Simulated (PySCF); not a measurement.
# C₇H₃O₃ (charge −1): NMR shielding calculation

- system: C₇H₃O₃, charge −1
- method: GIAO PBE0/pcSseg-1 NMR shielding, non-relativistic, gas phase (PySCF 2.14.0)

The geometry comes from this level: GFN2-xTB, NEB image 0 of 0 to 8. It belongs to a series of runs on one base structure; here: NEB image 0 of 0 to 8. Figures and captions count atoms from 1; the log counts them from 0 in places.

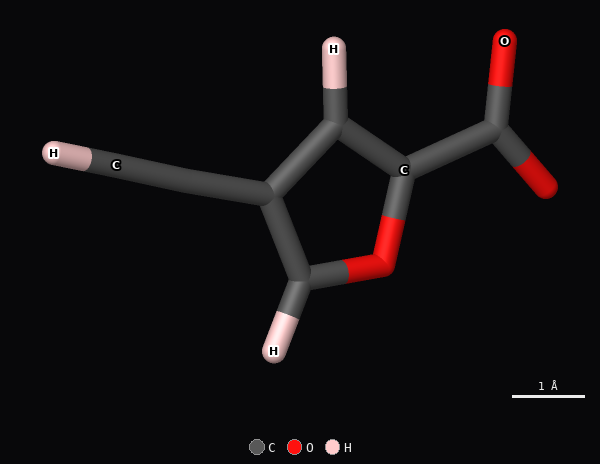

*The input geometry (stick view, seen at a tilt).*

Bond lengths as drawn: C–C 1.20 to 1.56 Å, C–H 1.05 to 1.07 Å and C–O 1.23 to 1.35 Å.

The input
```
{"job": {"kind": "nmr", "xc": "PBE0", "basis": "pcSseg-1", "pop": false}, "charge": -1, "multiplicity": 1}
C      3.330200     0.905200     0.166300
C      2.224000     0.456400     0.027600
C      0.911500    -0.024400    -0.109700
C      0.503700    -1.179600    -0.728300
O     -0.826600    -1.305100    -0.660800
C     -1.314000    -0.232900     0.003700
C     -2.845700    -0.063500     0.260500
O     -3.567100    -0.962100    -0.177700
O     -3.129700     0.968200     0.879800
C     -0.283500     0.589100     0.366200
H      4.299800     1.288300     0.282200
H      1.058900    -1.951200    -1.229400
H     -0.365800     1.512100     0.902100
```

The first line tells a small driver script what to run in PySCF; the rest is the geometry in Å.

Run on 1 CPU thread, shared host.

Launch command:
```bash
OMP_NUM_THREADS=1 python <driver script> task.json out
```

What the program printed
```
coarse grid: 12720 points
cycle   1  E = -493.2443774201  dE =  2.158e+00  |g| = 1.153e+00  |ddm| = 3.936e+00
cycle   2  E = -491.3349235049  dE =  1.909e+00  |g| = 2.521e+00  |ddm| = 4.433e+00
cycle   3  E = -493.3655848362  dE = -2.031e+00  |g| = 6.941e-01  |ddm| = 4.041e+00
cycle   4  E = -493.4870196533  dE = -1.214e-01  |g| = 2.611e-01  |ddm| = 7.014e-01
cycle   5  E = -493.4944937633  dE = -7.474e-03  |g| = 2.028e-01  |ddm| = 3.500e-01
cycle   6  E = -493.5046511691  dE = -1.016e-02  |g| = 5.297e-02  |ddm| = 2.063e-01
cycle   7  E = -493.5052090918  dE = -5.579e-04  |g| = 2.373e-02  |ddm| = 6.933e-02
cycle   8  E = -493.5053315730  dE = -1.225e-04  |g| = 6.413e-03  |ddm| = 2.617e-02
cycle   9  E = -493.5053405372  dE = -8.964e-06  |g| = 2.483e-03  |ddm| = 8.857e-03
final grid: 128200 points
cycle  10  E = -493.5967396117  dE = -1.962e-05  |g| = 1.318e-02  |ddm| = 7.009e-02
cycle  11  E = -493.5966927622  dE =  4.685e-05  |g| = 2.084e-02  |ddm| = 2.873e-02
cycle  12  E = -493.5967704050  dE = -7.764e-05  |g| = 1.680e-03  |ddm| = 1.777e-02
cycle  13  E = -493.5967709721  dE = -5.671e-07  |g| = 5.982e-04  |ddm| = 1.643e-03
cycle  14  E = -493.5967710521  dE = -8.005e-08  |g| = 1.677e-04  |ddm| = 5.981e-04
cycle  15  E = -493.5967710585  dE = -6.424e-09  |g| = 6.250e-05  |ddm| = 1.969e-04
cycle  16  E = -493.5967710594  dE = -8.929e-10  |g| = 1.417e-05  |ddm| = 6.594e-05
```

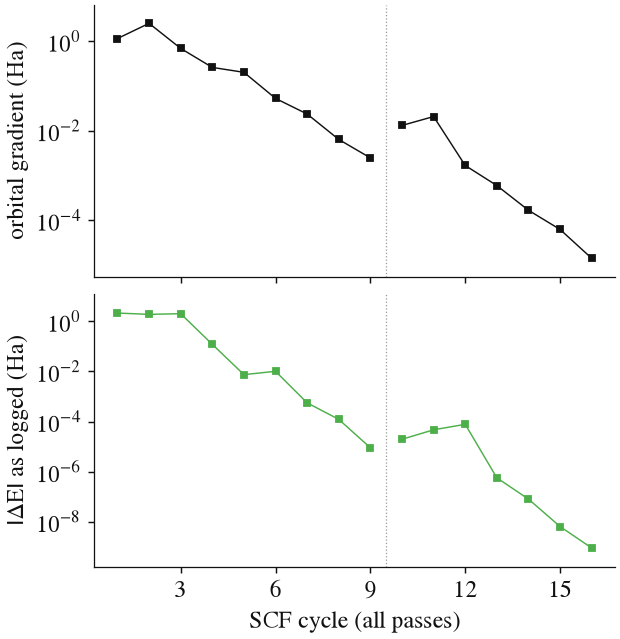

*Convergence of the self-consistent field: orbital gradient and size of the energy change against the SCF cycle. The dotted line marks the change from a coarse to the final integration grid.*

The first 9 cycles use a coarse grid, the final grid takes over at cycle 10, and the field converges after 16 cycles in all.

```
converged SCF energy = -493.5967710594

GIAO shielding tensors (ppm)
atom      isotropic    diamagn.    paramagn.     s11        s22        s33       span
  0 C      106.142     261.074    -154.932     41.679     66.511    210.237    168.559
  1 C       99.455     244.178    -144.723     -1.640      0.474    299.530    301.171
  2 C       76.927     260.565    -183.639      0.873     75.584    154.323    153.449
  3 C       39.838     250.643    -210.805    -40.167     56.659    103.022    143.189
  4 O       16.797     398.126    -381.329   -152.384    -46.913    249.687    402.070
  5 C       13.882     258.990    -245.109    -66.000     21.911     85.733    151.733
  6 C       26.821     237.405    -210.585    -73.693     55.255     98.899    172.592
  7 O        8.452     402.899    -394.447   -177.894    -55.024    258.273    436.167
  8 O       15.948     407.972    -392.024   -165.472     -8.169    221.484    386.956
  9 C       68.809     250.517    -181.708     -7.632     64.152    149.908    157.540
 10 H       29.410      34.865      -5.455     25.209     25.842     37.178     11.970
 11 H       24.399      31.477      -7.077     21.679     24.511     27.008      5.329
 12 H       24.927      33.650      -8.724     21.907     24.503     28.370      6.463
```

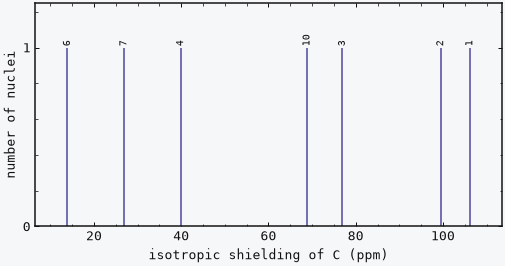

*Isotropic shieldings of the carbon nuclei in this fixed geometry, labelled by atom number; shielding grows to the right, so chemical shift grows to the left.*

The least shielded is C6 (13.9 ppm), the most shielded C1 (106.1 ppm).

Summary

| quantity | value |
| --- | --- |
| outcome | converged |
| total energy | −493.596771 hartree |
| HOMO | −1.77 eV |
| LUMO | 2.85 eV |
| isotropic shielding, C | 13.9 to 106.1 ppm |
| isotropic shielding, O | 8.5 to 16.8 ppm |
| isotropic shielding, H | 24.4 to 29.4 ppm |
| wall time | 64 s |
| peak memory | 0.82 GiB |

Hardware: one thread of Intel Xeon at 2.5 GHz. The machine was shared with other jobs.
